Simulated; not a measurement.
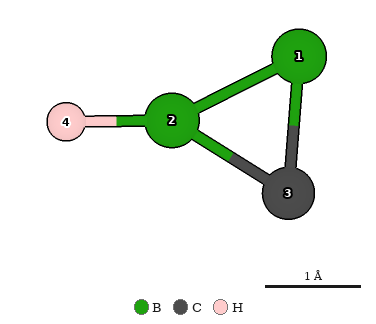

CHB$_{2}$ (charge +1), before the relaxation. The picture is a ball-and-stick view, seen face on.

Theory: RKS PBE-D4/def2-SVP.

Input
```yaml
crystal:
  periodic: [false, false, false]
  atoms:
    - {symbol: B, position_ang: [-0.343664, -0.576662, 0.950892]}
    - {symbol: B, position_ang: [1.032682, -0.184455, 0.504356]}
    - {symbol: C, position_ang: [-0.134205, 0.148202, -0.283471]}
    - {symbol: H, position_ang: [2.116051, 0.109740, 0.753876]}
basis:
  gaussian: {orbitals: def2-SVP}
total_charge: 1
hamiltonian: {xc: pbe, dispersion: d4}
relax: {f_tol: 0.03, max_steps: 250}
```

Run as
```bash
dft run in.yaml --threads 2 --pin off --events-out ev --progress --plain --max-ram 4352MiB
```

Question: Where does the relaxation end?

Answer: B2 moves most after the best rigid fit: 0.19 Å. By element the largest moves are B 0.19 Å, H 0.15 Å, C 0.11 Å. Among the contacts that change: B1–B2 1.499 → 1.789 Å, B1–C3 1.447 → 1.386 Å, B2–H4 1.150 → 1.204 Å, B2–C3 1.447 → 1.457 Å. Bond angles that change, for instance: C3–B2–H4 145.0° → 166.4°, B1–C3–B2 62.4° → 77.9°, B1–B2–C3 58.8° → 49.3°. Among other motions, torsion angles change about B1–B2 by about 30°. Over 4 geometry steps the energy falls by 0.848 eV. Largest force component: 4.5 eV/Å at the start, 0.015 eV/Å at the end.

Step by step:

```
step  E − E(0), eV  largest force component, eV/Å
   0        0.0000                         4.5292
   1       -0.5813                         2.1058
   2       -0.8344                         0.3558
   3       -0.8478                         0.0745
   4       -0.8483                         0.0149
```

Final geometry:

```xyz
4

B    -0.5109   -0.6153    0.9290
B     1.1042   -0.0144    0.4483
C    -0.1814    0.0676   -0.2317
H     2.2590    0.0588    0.7801
```

After the run, drawn alike:

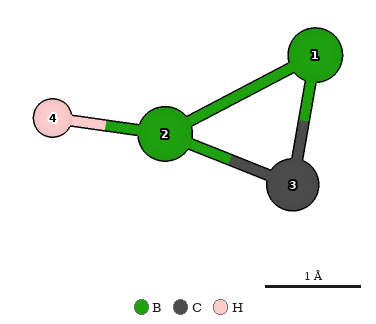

Run time: the run behind this (4 atoms in its input) took 2.3 s on 2 threads of Arm Neoverse V1. The host was shared, and the program was a development build.
